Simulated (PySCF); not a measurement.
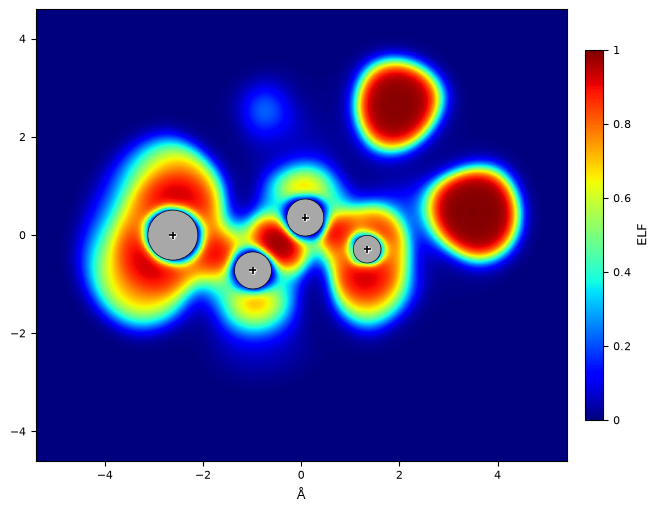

The ELF on a plane through atoms (crosses mark nuclei in the plane; grey discs cover the cores).

These are results of CAM-B3LYP/def2-SVPD, SCF density, gas phase (PySCF), not measurements.

Candidates:
A. C$_{6}$H$_{11}$ClO
B. C$_{3}$H$_{6}$GeNS$_{2}$ (SMILES N#[C][GeH2][S]CC[S-]) (charge −1)

Question: Which candidate gave the map?

Answer: Candidate A: C$_{6}$H$_{11}$ClO on the plane of atoms C6, C5 and O8, which holds C, Cl and O. C–O (1.42 Å): the ELF peaks at about 0.90 between the atoms (a shared but strongly polarised pair). C–C (1.52 Å): the ELF peaks at about 0.95 between the atoms (a covalent bond).

Cost: of two timed runs behind this (TDDFT CAM-B3LYP/def2-SVPD), the shorter took 62 s of wall time and the longer 69 s, on one thread of AMD EPYC 7B13 or Arm Neoverse V1. Shared hosts.
